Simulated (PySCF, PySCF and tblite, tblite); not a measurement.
# C₆H₉NO: a path driven as ring inversion, and NMR exchange, part 2 of 4

PySCF and tblite. Atoms count from 0. The steps go on from the part before.

### Step 12. Shieldings, saddle of leg 1: PBE0/pcSseg-1

The job: settings as JSON, then the geometry in Å.

```
{"job": {"kind": "nmr", "xc": "PBE0", "basis": "pcSseg-1", "pop": false}, "charge": 0, "multiplicity": 1}
N      2.247717     1.318828     1.280077
C      1.844371     0.617220     0.472857
C      1.297133    -0.248584    -0.562826
C      0.432121    -1.355292     0.051048
C     -0.636978    -0.708066     0.926479
C     -1.258678     0.557106     0.295914
C     -0.660957     1.056846    -1.039895
O      0.542082     0.467709    -1.511855
H      2.136050    -0.670603    -1.132517
H      1.041280    -2.041804     0.640041
H     -0.021107    -1.907046    -0.775266
H     -1.418642    -1.438068     1.141152
H     -0.176411    -0.434490     1.878126
H     -1.177079     1.366994     1.021642
H     -2.322803     0.387915     0.129249
H     -1.376864     0.891404    -1.851934
H     -0.491238     2.139931    -0.962292
```

The program printed:

```text
coarse grid: 14248 points
cycle   1  E = -363.3723650976  dE =  1.127e+00  |g| = 6.618e-01  |ddm| = 3.697e+00
cycle   2  E = -363.2019474291  dE =  1.704e-01  |g| = 1.145e+00  |ddm| = 1.420e+00
cycle   3  E = -363.4537803970  dE = -2.518e-01  |g| = 2.056e-01  |ddm| = 9.414e-01
cycle   4  E = -363.4617248983  dE = -7.945e-03  |g| = 8.040e-02  |ddm| = 1.781e-01
cycle   5  E = -363.4629527236  dE = -1.228e-03  |g| = 1.822e-02  |ddm| = 6.589e-02
cycle   6  E = -363.4630172431  dE = -6.452e-05  |g| = 5.616e-03  |ddm| = 1.894e-02
cycle   7  E = -363.4630240692  dE = -6.826e-06  |g| = 7.454e-04  |ddm| = 5.352e-03
final grid: 137800 points
cycle   8  E = -363.5230001275  dE = -3.669e-05  |g| = 1.254e-02  |ddm| = 3.440e-02
cycle   9  E = -363.5229671143  dE =  3.301e-05  |g| = 1.839e-02  |ddm| = 2.215e-02
cycle  10  E = -363.5230316065  dE = -6.449e-05  |g| = 1.403e-03  |ddm| = 1.363e-02
cycle  11  E = -363.5230320140  dE = -4.075e-07  |g| = 2.785e-04  |ddm| = 1.457e-03
cycle  12  E = -363.5230320296  dE = -1.556e-08  |g| = 6.406e-05  |ddm| = 3.177e-04
cycle  13  E = -363.5230320298  dE = -1.991e-10  |g| = 5.675e-05  |ddm| = 8.383e-05
cycle  14  E = -363.5230320305  dE = -6.603e-10  |g| = 1.066e-05  |ddm| = 3.954e-05
converged SCF energy = -363.5230320305

GIAO shielding tensors (ppm)
atom      isotropic    diamagn.    paramagn.     s11        s22        s33       span
  0 N      -41.664     339.900    -381.565   -210.262   -195.815    281.083    491.345
  1 C       63.549     262.873    -199.324    -53.329    -49.098    293.074    346.403
  2 C      125.121     246.225    -121.104    107.689    116.184    151.490     43.801
  3 C      155.917     247.092     -91.175    138.347    161.487    167.917     29.570
  4 C      169.927     246.832     -76.906    163.184    170.586    176.009     12.824
  5 C      170.930     247.899     -76.969    157.385    175.544    179.861     22.475
  6 C      125.653     240.683    -115.030     96.653    109.730    170.576     73.923
  7 O      301.226     395.429     -94.204    237.136    293.806    372.735    135.599
  8 H       27.247      27.753      -0.506     23.803     25.347     32.591      8.788
  9 H       30.065      29.720       0.345     26.318     27.292     36.585     10.267
 10 H       29.873      30.333      -0.460     26.221     27.459     35.938      9.718
 11 H       29.792      29.801      -0.008     24.589     27.797     36.992     12.403
 12 H       29.305      31.166      -1.861     25.935     27.118     34.862      8.927
 13 H       29.548      31.061      -1.513     25.561     27.603     35.480      9.919
 14 H       29.972      30.041      -0.069     24.603     28.343     36.972     12.369
 15 H       27.523      28.711      -1.188     22.350     27.045     33.174     10.824
 16 H       27.336      28.845      -1.508     22.381     26.804     32.825     10.445
```

Wall time 12 s (1 thread of AMD EPYC 9R45, shared host); peak memory 0.85 GiB.

Key values: HOMO -7.73 eV, LUMO 0.40 eV; dipole 3.55 D.

### Step 13. Shieldings, end: PBE0/pcSseg-1

The job: settings as JSON, then the geometry in Å.

```
{"job": {"kind": "nmr", "xc": "PBE0", "basis": "pcSseg-1", "pop": false}, "charge": 0, "multiplicity": 1}
N      3.743807     0.219513    -0.131224
C      2.616677     0.136109    -0.295244
C      1.185244    -0.014978    -0.479901
C      0.598543    -0.850511     0.672694
C     -0.913788    -0.957620     0.489063
C     -1.504012     0.446116     0.367021
C     -0.793194     1.197421    -0.758472
O      0.598509     1.269459    -0.547660
H      1.022102    -0.550104    -1.436424
H      0.823684    -0.347971     1.615891
H      1.065736    -1.836522     0.683133
H     -1.133212    -1.527745    -0.418012
H     -1.355747    -1.486006     1.335092
H     -1.356784     0.987484     1.303434
H     -2.572691     0.400959     0.156105
H     -0.999272     0.703768    -1.722281
H     -1.128151     2.234810    -0.814526
```

The program printed:

```text
coarse grid: 14248 points
cycle   1  E = -363.3844139118  dE =  1.157e+00  |g| = 6.671e-01  |ddm| = 3.712e+00
cycle   2  E = -363.2049235668  dE =  1.795e-01  |g| = 1.164e+00  |ddm| = 1.510e+00
cycle   3  E = -363.4691667252  dE = -2.642e-01  |g| = 2.047e-01  |ddm| = 1.015e+00
cycle   4  E = -363.4769931220  dE = -7.826e-03  |g| = 8.070e-02  |ddm| = 1.861e-01
cycle   5  E = -363.4782318609  dE = -1.239e-03  |g| = 1.851e-02  |ddm| = 7.050e-02
cycle   6  E = -363.4782984741  dE = -6.661e-05  |g| = 5.275e-03  |ddm| = 1.821e-02
cycle   7  E = -363.4783044523  dE = -5.978e-06  |g| = 7.966e-04  |ddm| = 4.997e-03
final grid: 137800 points
cycle   8  E = -363.5380864548  dE = -4.372e-05  |g| = 1.193e-02  |ddm| = 3.444e-02
cycle   9  E = -363.5380585969  dE =  2.786e-05  |g| = 1.722e-02  |ddm| = 2.009e-02
cycle  10  E = -363.5381150688  dE = -5.647e-05  |g| = 1.409e-03  |ddm| = 1.238e-02
cycle  11  E = -363.5381154701  dE = -4.013e-07  |g| = 4.159e-04  |ddm| = 1.568e-03
cycle  12  E = -363.5381154966  dE = -2.658e-08  |g| = 2.346e-04  |ddm| = 4.772e-04
cycle  13  E = -363.5381155072  dE = -1.057e-08  |g| = 6.609e-05  |ddm| = 1.945e-04
cycle  14  E = -363.5381155081  dE = -9.168e-10  |g| = 9.933e-06  |ddm| = 5.498e-05
converged SCF energy = -363.5381155081

GIAO shielding tensors (ppm)
atom      isotropic    diamagn.    paramagn.     s11        s22        s33       span
  0 N      -37.026     339.859    -376.885   -205.528   -183.011    277.461    482.989
  1 C       63.874     258.816    -194.942    -55.824    -48.955    296.399    352.223
  2 C      119.711     243.265    -123.555     99.173    108.201    151.758     52.585
  3 C      151.268     248.717     -97.449    141.679    151.739    160.388     18.709
  4 C      159.834     246.720     -86.887    155.510    158.286    165.705     10.196
  5 C      157.736     248.530     -90.794    148.986    156.871    167.351     18.366
  6 C      115.218     243.662    -128.444     90.615    102.248    152.790     62.176
  7 O      275.211     395.052    -119.841    239.049    270.490    316.093     77.044
  8 H       27.760      28.550      -0.790     25.387     25.987     31.906      6.519
  9 H       29.883      30.878      -0.995     26.409     28.900     34.341      7.932
 10 H       29.989      30.263      -0.274     25.658     28.612     35.697     10.038
 11 H       30.328      30.590      -0.262     26.888     28.264     35.830      8.942
 12 H       29.772      29.578       0.194     25.043     27.347     36.927     11.884
 13 H       30.093      30.292      -0.199     26.810     27.785     35.684      8.874
 14 H       30.397      29.362       1.035     26.169     27.645     37.378     11.210
 15 H       28.252      29.259      -1.007     23.308     27.758     33.689     10.381
 16 H       27.458      28.106      -0.648     22.709     26.625     33.041     10.332
```

Run time: 12 s. Hardware: 1 thread of AMD EPYC 9R45, shared host; peak memory 0.86 GiB.

Key values: HOMO -7.93 eV, LUMO 0.46 eV; dipole 5.14 D.

### Step 14. Single-point energy, minimum 1: PBE0/pcSseg-1

The job: settings as JSON, then the geometry in Å.

```
{"job": {"kind": "sp", "xc": "PBE0", "basis": "pcSseg-1", "pop": false}, "charge": 0, "multiplicity": 1}
N      2.315100     1.167077     1.519645
C      1.874909     0.593748     0.634027
C      1.306656    -0.128932    -0.498897
C      0.413507    -1.269190     0.007800
C     -0.749084    -0.703372     0.836215
C     -1.099922     0.716919     0.369961
C     -0.770194     0.875810    -1.109117
O      0.618137     0.752373    -1.369741
H      2.148519    -0.527826    -1.084222
H      1.010086    -1.964506     0.599263
H      0.036694    -1.804797    -0.865805
H     -1.614939    -1.358997     0.730486
H     -0.476624    -0.678337     1.892153
H     -0.521867     1.451563     0.934410
H     -2.157344     0.924763     0.531751
H     -1.322547     0.126944    -1.696799
H     -1.045665     1.869773    -1.470796
```

The program printed:

```text
coarse grid: 14248 points
cycle   1  E = -363.3774320282  dE =  1.147e+00  |g| = 6.663e-01  |ddm| = 3.709e+00
cycle   2  E = -363.2028449684  dE =  1.746e-01  |g| = 1.155e+00  |ddm| = 1.420e+00
cycle   3  E = -363.4606421684  dE = -2.578e-01  |g| = 2.081e-01  |ddm| = 9.405e-01
cycle   4  E = -363.4687908491  dE = -8.149e-03  |g| = 8.074e-02  |ddm| = 1.809e-01
cycle   5  E = -363.4700249836  dE = -1.234e-03  |g| = 1.828e-02  |ddm| = 6.540e-02
cycle   6  E = -363.4700896385  dE = -6.465e-05  |g| = 5.588e-03  |ddm| = 1.855e-02
cycle   7  E = -363.4700963438  dE = -6.705e-06  |g| = 7.667e-04  |ddm| = 5.249e-03
final grid: 137800 points
cycle   8  E = -363.5299522693  dE = -4.368e-05  |g| = 1.239e-02  |ddm| = 3.736e-02
cycle   9  E = -363.5299200224  dE =  3.225e-05  |g| = 1.822e-02  |ddm| = 2.085e-02
cycle  10  E = -363.5299827852  dE = -6.276e-05  |g| = 1.329e-03  |ddm| = 1.288e-02
cycle  11  E = -363.5299831489  dE = -3.637e-07  |g| = 3.221e-04  |ddm| = 1.419e-03
cycle  12  E = -363.5299831672  dE = -1.829e-08  |g| = 1.361e-04  |ddm| = 3.647e-04
cycle  13  E = -363.5299831696  dE = -2.453e-09  |g| = 8.167e-05  |ddm| = 1.376e-04
cycle  14  E = -363.5299831711  dE = -1.411e-09  |g| = 9.427e-06  |ddm| = 5.336e-05
cycle  15  E = -363.5299831711  dE = -2.217e-11  |g| = 2.051e-06  |ddm| = 9.549e-06
converged SCF energy = -363.5299831711
```

Run time: 6.4 s. Hardware: 1 thread of AMD EPYC 9R45, shared host; peak memory 0.66 GiB.

Key values: HOMO -7.93 eV, LUMO 0.55 eV; dipole 4.03 D.

Single-point energy, saddle of leg 2: PBE0/pcSseg-1:

The job: settings as JSON, then the geometry in Å.

```
{"job": {"kind": "sp", "xc": "PBE0", "basis": "pcSseg-1", "pop": false}, "charge": 0, "multiplicity": 1}
N      2.364556     1.442590     1.169327
C      1.875109     0.729855     0.420828
C      1.267871    -0.180835    -0.543461
C      0.506100    -1.305828     0.184398
C     -0.861854    -0.819392     0.698443
C     -1.046622     0.673357     0.433156
C     -0.777322     0.972789    -1.035920
O      0.481285     0.494912    -1.497736
H      2.095325    -0.612462    -1.125130
H      1.128324    -1.667306     1.004745
H      0.370019    -2.126586    -0.521090
H     -1.657981    -1.365826     0.188784
H     -0.956830    -1.014015     1.767114
H     -0.368430     1.253908     1.061337
H     -2.066494     0.976373     0.672283
H     -1.545634     0.494588    -1.658010
H     -0.807421     2.053878    -1.219068
```

The program printed:

```text
coarse grid: 14248 points
cycle   1  E = -363.3763342621  dE =  1.144e+00  |g| = 6.679e-01  |ddm| = 3.699e+00
cycle   2  E = -363.1985381889  dE =  1.778e-01  |g| = 1.163e+00  |ddm| = 1.413e+00
cycle   3  E = -363.4596168877  dE = -2.611e-01  |g| = 2.074e-01  |ddm| = 9.392e-01
cycle   4  E = -363.4677153188  dE = -8.098e-03  |g| = 8.062e-02  |ddm| = 1.787e-01
cycle   5  E = -363.4689493938  dE = -1.234e-03  |g| = 1.816e-02  |ddm| = 6.581e-02
cycle   6  E = -363.4690131397  dE = -6.375e-05  |g| = 5.597e-03  |ddm| = 1.853e-02
cycle   7  E = -363.4690198831  dE = -6.743e-06  |g| = 7.663e-04  |ddm| = 5.219e-03
final grid: 137800 points
cycle   8  E = -363.5286434097  dE = -3.605e-05  |g| = 1.185e-02  |ddm| = 3.139e-02
cycle   9  E = -363.5286147624  dE =  2.865e-05  |g| = 1.727e-02  |ddm| = 2.008e-02
cycle  10  E = -363.5286713887  dE = -5.663e-05  |g| = 1.340e-03  |ddm| = 1.228e-02
cycle  11  E = -363.5286717577  dE = -3.690e-07  |g| = 3.259e-04  |ddm| = 1.417e-03
cycle  12  E = -363.5286717723  dE = -1.465e-08  |g| = 1.988e-04  |ddm| = 3.730e-04
cycle  13  E = -363.5286717798  dE = -7.455e-09  |g| = 5.868e-05  |ddm| = 1.566e-04
cycle  14  E = -363.5286717805  dE = -7.338e-10  |g| = 9.059e-06  |ddm| = 4.398e-05
converged SCF energy = -363.5286717805
```

Run time: 6.3 s. Hardware: 1 thread of AMD EPYC 9R45, shared host; peak memory 0.64 GiB.

In short: HOMO -7.84 eV, LUMO 0.48 eV; dipole 3.74 D.

### Step 15. Single-point energy, minimum 2: PBE0/pcSseg-1

The job: settings as JSON, then the geometry in Å.

```
{"job": {"kind": "sp", "xc": "PBE0", "basis": "pcSseg-1", "pop": false}, "charge": 0, "multiplicity": 1}
N      2.465633     1.605006     0.648424
C      1.924317     0.776085     0.076597
C      1.200953    -0.273019    -0.627943
C      0.564343    -1.243544     0.402170
C     -0.928672    -0.932551     0.532734
C     -1.124853     0.580094     0.494818
C     -0.719933     1.089645    -0.894482
O      0.243656     0.257207    -1.518731
H      1.921290    -0.800774    -1.265972
H      1.060509    -1.117695     1.367092
H      0.707488    -2.274237     0.077445
H     -1.472216    -1.381949    -0.301056
H     -1.316551    -1.352047     1.461124
H     -0.502562     1.043930     1.263709
H     -2.162580     0.846798     0.692192
H     -1.572193     1.076601    -1.578670
H     -0.338586     2.118877    -0.829566
```

The program printed:

```text
coarse grid: 14248 points
cycle   1  E = -363.3795055095  dE =  1.146e+00  |g| = 6.637e-01  |ddm| = 3.685e+00
cycle   2  E = -363.2012315866  dE =  1.783e-01  |g| = 1.161e+00  |ddm| = 1.428e+00
cycle   3  E = -363.4621512062  dE = -2.609e-01  |g| = 2.027e-01  |ddm| = 9.462e-01
cycle   4  E = -363.4698603161  dE = -7.709e-03  |g| = 8.028e-02  |ddm| = 1.785e-01
cycle   5  E = -363.4710893159  dE = -1.229e-03  |g| = 1.840e-02  |ddm| = 6.797e-02
cycle   6  E = -363.4711547456  dE = -6.543e-05  |g| = 5.582e-03  |ddm| = 1.949e-02
cycle   7  E = -363.4711614031  dE = -6.657e-06  |g| = 7.746e-04  |ddm| = 5.318e-03
final grid: 137800 points
cycle   8  E = -363.5309324241  dE = -4.263e-05  |g| = 1.192e-02  |ddm| = 3.478e-02
cycle   9  E = -363.5309039097  dE =  2.851e-05  |g| = 1.729e-02  |ddm| = 2.095e-02
cycle  10  E = -363.5309611335  dE = -5.722e-05  |g| = 1.409e-03  |ddm| = 1.302e-02
cycle  11  E = -363.5309615419  dE = -4.084e-07  |g| = 3.213e-04  |ddm| = 1.574e-03
cycle  12  E = -363.5309615568  dE = -1.495e-08  |g| = 1.838e-04  |ddm| = 3.757e-04
cycle  13  E = -363.5309615627  dE = -5.935e-09  |g| = 7.121e-05  |ddm| = 1.570e-04
cycle  14  E = -363.5309615638  dE = -1.079e-09  |g| = 9.290e-06  |ddm| = 4.983e-05
cycle  15  E = -363.5309615638  dE = -1.967e-11  |g| = 2.297e-06  |ddm| = 9.168e-06
converged SCF energy = -363.5309615638
```

It took 6.4 s on 1 thread of AMD EPYC 9R45, shared host; peak memory 0.64 GiB.

This run: HOMO -7.92 eV, LUMO 0.28 eV; dipole 3.48 D.

**Single-point energy, saddle of leg 3: PBE0/pcSseg-1**

The job: settings as JSON, then the geometry in Å.

```
{"job": {"kind": "sp", "xc": "PBE0", "basis": "pcSseg-1", "pop": false}, "charge": 0, "multiplicity": 1}
N      3.259890     1.027733     0.495877
C      2.387817     0.477768     0.002859
C      1.240138    -0.195083    -0.596947
C      0.570950    -1.056928     0.501507
C     -0.947553    -0.943534     0.468589
C     -1.293694     0.539448     0.471971
C     -0.843378     1.132366    -0.854988
O      0.467648     0.789843    -1.268999
H      1.625395    -0.849659    -1.396021
H      0.919729    -0.716347     1.480616
H      0.888467    -2.092965     0.378487
H     -1.348715    -1.413775    -0.432260
H     -1.369361    -1.449645     1.337593
H     -0.784997     1.032489     1.303578
H     -2.366179     0.701617     0.579258
H     -1.525904     0.788962    -1.647074
H     -0.880253     2.227709    -0.824047
```

The program printed:

```text
coarse grid: 14248 points
cycle   1  E = -363.3686334026  dE =  1.139e+00  |g| = 6.732e-01  |ddm| = 3.687e+00
cycle   2  E = -363.1888286706  dE =  1.798e-01  |g| = 1.169e+00  |ddm| = 1.496e+00
cycle   3  E = -363.4538702799  dE = -2.650e-01  |g| = 2.061e-01  |ddm| = 9.842e-01
cycle   4  E = -363.4618004137  dE = -7.930e-03  |g| = 8.156e-02  |ddm| = 1.801e-01
cycle   5  E = -363.4630621780  dE = -1.262e-03  |g| = 1.855e-02  |ddm| = 6.661e-02
cycle   6  E = -363.4631296343  dE = -6.746e-05  |g| = 5.361e-03  |ddm| = 1.883e-02
cycle   7  E = -363.4631358464  dE = -6.212e-06  |g| = 7.921e-04  |ddm| = 5.184e-03
final grid: 137800 points
cycle   8  E = -363.5232003151  dE = -3.679e-05  |g| = 1.219e-02  |ddm| = 3.236e-02
cycle   9  E = -363.5231701453  dE =  3.017e-05  |g| = 1.772e-02  |ddm| = 2.135e-02
cycle  10  E = -363.5232303033  dE = -6.016e-05  |g| = 1.405e-03  |ddm| = 1.323e-02
cycle  11  E = -363.5232307068  dE = -4.034e-07  |g| = 3.686e-04  |ddm| = 1.518e-03
cycle  12  E = -363.5232307260  dE = -1.920e-08  |g| = 2.204e-04  |ddm| = 4.103e-04
cycle  13  E = -363.5232307353  dE = -9.374e-09  |g| = 5.871e-05  |ddm| = 1.679e-04
cycle  14  E = -363.5232307361  dE = -7.311e-10  |g| = 9.292e-06  |ddm| = 4.544e-05
converged SCF energy = -363.5232307361
```

Run time: 6 s. Hardware: 1 thread of AMD EPYC 9R45, shared host; peak memory 0.64 GiB.

Key values: HOMO -7.80 eV, LUMO 0.40 eV; dipole 4.85 D.

### Step 16. Kinetics and line shapes

The job: settings as JSON, then the geometry in Å.

```
{"job": {"smiles": "N#CC1CCCCO1", "charge": 0, "mult": 1, "motion": "ring", "what": "6-membered ring", "atoms": [2, 3, 4, 5, 6, 7], "ring": [2, 3, 4, 5, 6, 7], "study": "path", "level": {"kind": "nmr", "xc": "PBE0", "basis": "pcSseg-1"}, "fields": [60, 200, 700], "first": 2, "seed": 421, "kind": "path"}, "charge": 0, "multiplicity": 1}
N      2.683342     1.179150     0.881214
C      2.045417     0.530486     0.189120
C      1.211308    -0.289147    -0.680701
C      0.415542    -1.294784     0.172022
C     -0.630629    -0.548523     0.997616
C     -1.495059     0.293913     0.061439
C     -0.596972     1.220969    -0.756273
O      0.368968     0.499889    -1.496891
H      1.874958    -0.817741    -1.378420
H      1.100343    -1.849494     0.815561
H     -0.078899    -1.996879    -0.502538
H     -1.246876    -1.258995     1.551033
H     -0.130042     0.102243     1.719494
H     -2.211493     0.889788     0.627010
H     -2.045595    -0.361087    -0.617273
H     -1.172190     1.771727    -1.503055
H     -0.099121     1.940515    -0.089267
```

The program printed:

```text
stationary points (kcal/mol above the start)
  n  kind          group   xTB      DFT    lowest mode
  0  minimum      C1       0.00     0.00     108.1
  1  saddle       C1       9.51    10.72    -223.0
  2  intermediate C1       4.52     6.27     103.3
  3  saddle       C1       5.46     7.17     -93.0
  4  intermediate C1       4.24     5.71      72.0
  5  saddle       C1       8.92    10.99    -166.0
  6  minimum      C1       1.25     1.70     105.6

GFN2-xTB energies: T/K, barrier G, reaction G (kcal/mol), k forward, k back (1/s)
 150.00     9.21     1.11      0.111       4.56
 200.00     9.21     1.10        324   5.18e+03
 250.00     9.22     1.09   3.81e+04   3.45e+05
 298.15     9.25     1.09   8.15e+05    5.1e+06
 350.00     9.31     1.08   8.46e+06   3.98e+07
 400.00     9.38     1.07    4.5e+07   1.72e+08
 500.00     9.58     1.05   4.55e+08   1.31e+09

PBE0/pcSseg-1 + D3(BJ) energies: T/K, barrier G, reaction G (kcal/mol), k forward, k back (1/s)
 150.00    10.43     1.56    0.00101      0.191
 200.00    10.44     1.56       8.44        423
 250.00    10.47     1.55   1.91e+03   4.32e+04
 298.15    10.52     1.54   6.34e+04   8.54e+05
 350.00    10.59     1.53   9.32e+05   8.43e+06
 400.00    10.67     1.52    6.4e+06   4.35e+07
 500.00    10.89     1.50   9.35e+07   4.25e+08
```

Barriers by level (kcal/mol; entropies in cal/(mol K)). Zero-point and thermal terms come from xTB in every row. ΔG‡ leaves symmetry out; the rate counts one path and all 3 saddles; effective ΔG‡, where given, is the barrier that would give that rate by Eyring's equation alone:

```csv
level,ΔE‡,with zero-point,ΔH‡,ΔS‡,ΔG‡ (298 K),ΔE of reaction,k at 298 K (1/s),effective ΔG‡
GFN2-xTB,9.51,9.31,9.17,-0.3,9.25,1.25,8.2e+05,9.39
PBE0/pcSseg-1 + D3(BJ),10.99,10.50,10.30,-0.7,10.52,1.70,6.3e+04,10.90
```

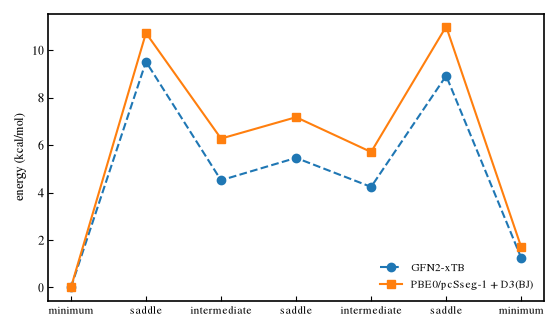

The xTB stationary points, at both levels.

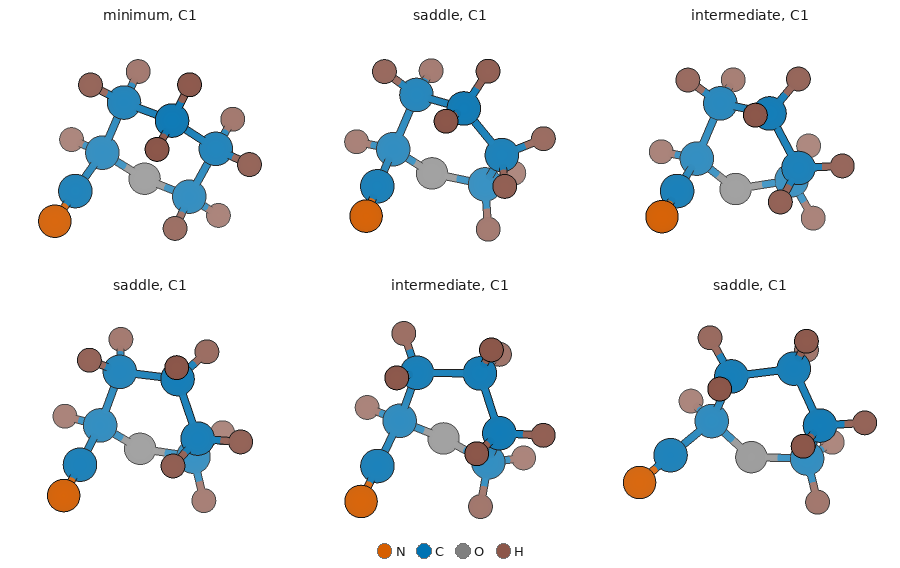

The stationary points in order.

Sites that the driver pairs across this motion, and where their lines would merge (no couplings; faster rotations or exchange between molecules can average them sooner):

```csv
nucleus,sites: shielding (ppm),proton frequency (MHz),spread (Hz),coalescence (K),lines at 298 K
13C,C6: 119.6; C6 (end): 115.2,700,778,not given,–
13C,C4: 163.6; C4 (end): 159.8,700,657,not given,–
17O,O7: 281.9; O7 (end): 275.2,700,635,not given,–
1H,H8: 27.03; H8 (end): 27.76,700,514,not given,–
15N,N0: -43.7; N0 (end): -37.0,700,475,not given,–
13C,C2: 121.9; C2 (end): 119.7,700,392,not given,–
1H,H15: 27.72; H15 (end): 28.25,700,372,not given,–
13C,C3: 153.0; C3 (end): 151.3,700,310,not given,–
```

A dash: the driver gave no coalescence for this row (it judged the minor form too scarce).

Rows that set an atom against itself at the end compare its shielding in the two forms.

Lines of quadrupolar nuclei are broad, so their coalescence could hardly be seen.

(Continued in part 3 of 4.)
